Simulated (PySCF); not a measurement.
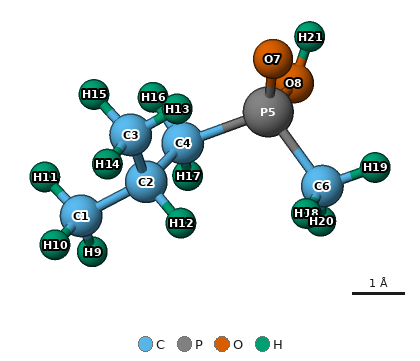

*The structure as given in the input (ball-and-stick view, seen at a tilt; atoms are numbered from 1 in the order of the input).*

NMR shielding calculation of C5H13O2P

- system: C5H13O2P
- method: GIAO PBE0/pcSseg-1 NMR shielding, non-relativistic, gas phase (PySCF 2.14.0)

The geometry comes from this level: PBE0-D3(BJ)/def2-SVP. It belongs to a series of runs on one base structure; here: sBu replaced by iBu. Figures and captions count atoms from 1; the log counts them from 0 in places.

### What the program printed
```
coarse grid: 17288 points
cycle   1  E = -689.3459200662  dE =  9.790e-01  |g| = 1.087e+00  |ddm| = 3.964e+00
cycle   2  E = -688.8740569468  dE =  4.719e-01  |g| = 1.883e+00  |ddm| = 3.071e+00
cycle   3  E = -689.5513793041  dE = -6.773e-01  |g| = 3.349e-01  |ddm| = 2.408e+00
cycle   4  E = -689.5735771804  dE = -2.220e-02  |g| = 7.419e-02  |ddm| = 3.215e-01
cycle   5  E = -689.5742950642  dE = -7.179e-04  |g| = 3.134e-02  |ddm| = 6.424e-02
cycle   6  E = -689.5745026558  dE = -2.076e-04  |g| = 4.724e-03  |ddm| = 2.729e-02
cycle   7  E = -689.5745069928  dE = -4.337e-06  |g| = 1.417e-03  |ddm| = 5.181e-03
final grid: 160224 points
cycle   8  E = -689.6443991889  dE = -4.031e-05  |g| = 1.300e-02  |ddm| = 3.482e-02
cycle   9  E = -689.6443561086  dE =  4.308e-05  |g| = 1.944e-02  |ddm| = 2.756e-02
cycle  10  E = -689.6444354977  dE = -7.939e-05  |g| = 2.684e-03  |ddm| = 1.807e-02
cycle  11  E = -689.6444368489  dE = -1.351e-06  |g| = 3.784e-04  |ddm| = 2.384e-03
cycle  12  E = -689.6444368698  dE = -2.085e-08  |g| = 1.967e-04  |ddm| = 4.716e-04
cycle  13  E = -689.6444368768  dE = -7.026e-09  |g| = 3.252e-05  |ddm| = 1.671e-04
cycle  14  E = -689.6444368770  dE = -2.037e-10  |g| = 1.038e-05  |ddm| = 3.597e-05
```

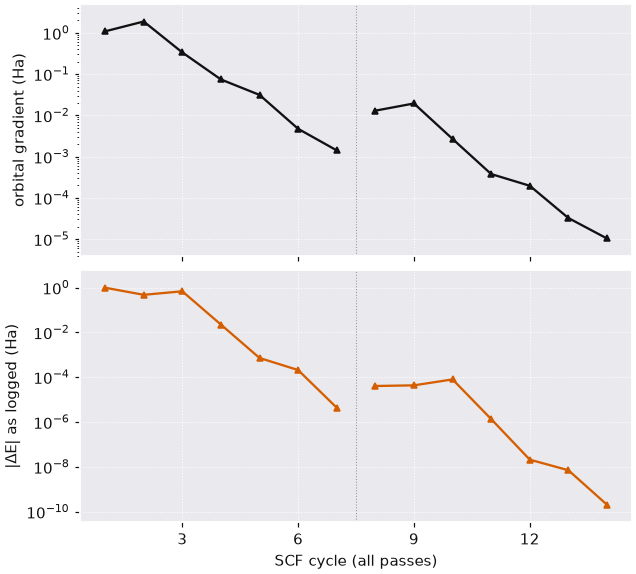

*Convergence of the self-consistent field: orbital gradient and size of the energy change against the SCF cycle. The dotted line marks the change from a coarse to the final integration grid.*

The first 7 cycles use a coarse grid, the final grid takes over at cycle 8, and the field converges after 14 cycles in all.

```
converged SCF energy = -689.6444368770

GIAO shielding tensors (ppm)
atom      isotropic    diamagn.    paramagn.     s11        s22        s33       span
  0 C      156.673     247.315     -90.642    136.537    148.355    185.126     48.588
  1 C      158.162     247.688     -89.526    155.299    158.667    160.521      5.222
  2 C      161.771     248.659     -86.888    149.383    153.115    182.815     33.432
  3 C      141.750     261.094    -119.344    125.126    137.094    163.029     37.904
  4 P      268.952     964.399    -695.447    196.641    225.414    384.801    188.160
  5 C      167.810     258.307     -90.497    153.145    161.596    188.689     35.543
  6 O      169.167     397.831    -228.663    109.659    125.941    271.902    162.243
  7 O      216.971     389.206    -172.236    147.119    214.889    288.904    141.785
  8 H       30.297      30.890      -0.594     25.823     28.207     36.860     11.038
  9 H       30.106      29.917       0.188     25.774     27.498     37.045     11.272
 10 H       30.484      30.548      -0.064     27.213     28.422     35.816      8.604
 11 H       29.906      35.512      -5.606     25.859     29.495     34.364      8.505
 12 H       28.837      31.587      -2.750     22.223     29.741     34.546     12.323
 13 H       30.447      30.540      -0.093     26.262     27.650     37.429     11.166
 14 H       30.808      31.255      -0.446     28.036     28.164     36.224      8.188
 15 H       30.089      34.372      -4.283     26.680     30.166     33.420      6.740
 16 H       29.940      35.569      -5.629     25.516     30.670     33.634      8.118
 17 H       29.826      33.259      -3.433     25.469     29.649     34.360      8.891
 18 H       29.891      27.340       2.551     26.370     27.235     36.069      9.699
 19 H       30.214      31.864      -1.650     26.670     27.965     36.007      9.337
 20 H       29.126      27.908       1.218     22.757     24.209     40.412     17.655
```

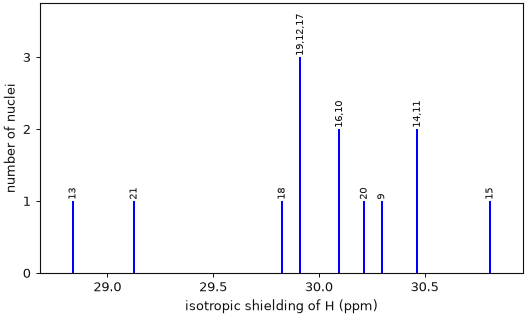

*Isotropic shieldings of the hydrogen nuclei in this fixed geometry, labelled by atom number; shielding grows to the right, so chemical shift grows to the left.*

The least shielded is H13 (28.8 ppm), the most shielded H15 (30.8 ppm).

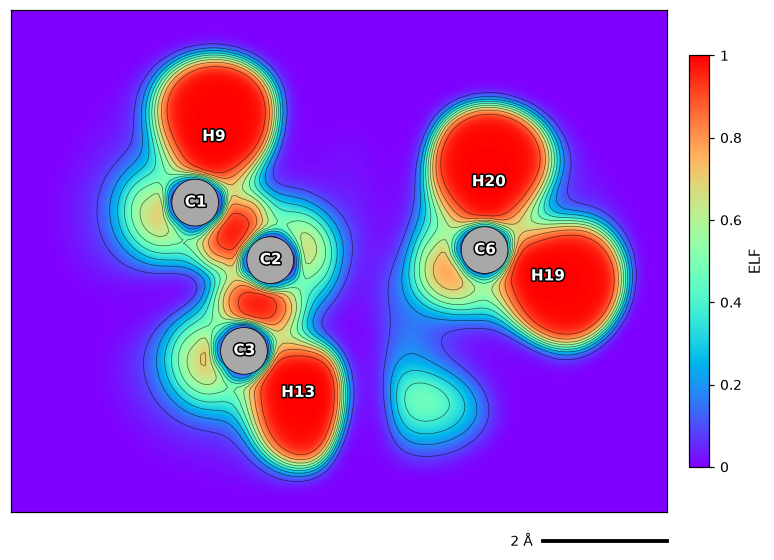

*Electron localisation function on the plane of atoms C2, C1 and H9. Grey discs, where drawn, cover atomic cores.*

Atoms in the plane: C and H. C–C (1.52 Å): the ELF peaks at about 0.95 between the atoms, as expected for localised, shared-pair bonding. C–H (1.10 Å): the ELF climbs to about 1 towards the hydrogen, as it does in any bond to H (a covalent bond by its length).

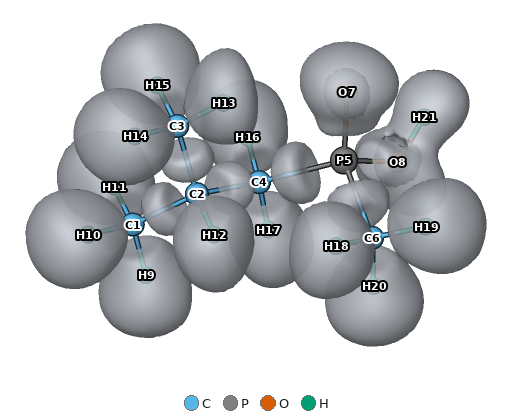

*Isosurface of the electron localisation function at 0.75 (grey), seen at a tilt. Only the valence region is drawn (cores and ρ < 0.01 e/Å³ removed).*

Values along some short contacts: C–C (1.52 Å): the ELF peaks at about 0.95 between the atoms, which marks a covalent bond.

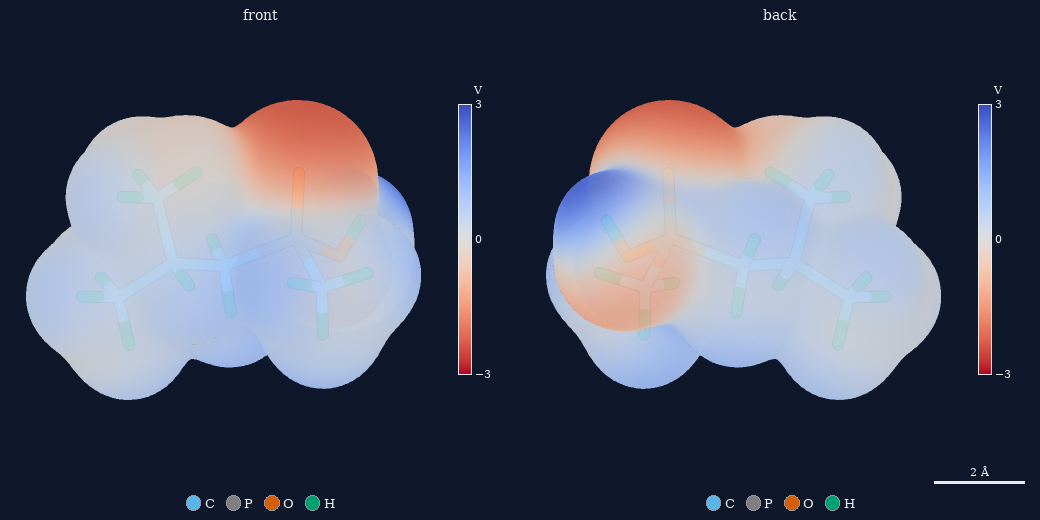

*The molecular electrostatic potential painted on the density surface at 0.002 e/bohr³, seen face on and from behind; red is negative and blue positive.*

A positive charge is drawn to the negative regions and a negative charge to the positive ones. Its dipole moment is 2.62 D.

The run was set up as follows.

### Input file
```
{"job": {"kind": "nmr", "xc": "PBE0", "basis": "pcSseg-1"}, "charge": 0, "multiplicity": 1}
C      2.238532    -0.535341    -0.576657
C      1.003348     0.293316    -0.240890
C      1.379664     1.726590     0.122200
C      0.199258    -0.384816     0.874124
P     -1.440230     0.318100     1.198109
C     -2.449287     0.026144    -0.272248
O     -1.469424     1.725522     1.694896
O     -2.055456    -0.747822     2.276636
H      1.971876    -1.558343    -0.886996
H      2.814776    -0.072671    -1.392800
H      2.903993    -0.612312     0.299162
H      0.369330     0.323230    -1.147463
H      0.496941     2.323177     0.393489
H      1.901686     2.217306    -0.713646
H      2.058699     1.734746     0.991124
H      0.741232    -0.325605     1.834225
H      0.048411    -1.456881     0.661217
H     -2.063554     0.618083    -1.114188
H     -3.469274     0.367897    -0.044448
H     -2.473238    -1.038998    -0.542067
H     -2.365057    -0.252760     3.046408
```

The first line tells a small driver script what to run in PySCF; the rest is the geometry in Å.

Launched with:
```bash
OMP_NUM_THREADS=1 python <driver script> task.json out
```

### Results in brief

| quantity | value |
| --- | --- |
| outcome | converged |
| total energy | −689.644437 hartree |
| HOMO | −7.64 eV |
| LUMO | 0.96 eV |
| dipole moment | 2.62 D |
| isotropic shielding, C | 141.7 to 167.8 ppm |
| isotropic shielding, P | 269.0 ppm |
| isotropic shielding, O | 169.2 to 217.0 ppm |
| isotropic shielding, H | 28.8 to 30.8 ppm |
| hardware | 1 CPU thread, shared host |
| wall time | 46 s |
| peak memory | 0.89 GiB |

Hardware: one thread of Arm Neoverse V2. The machine was shared with other jobs.
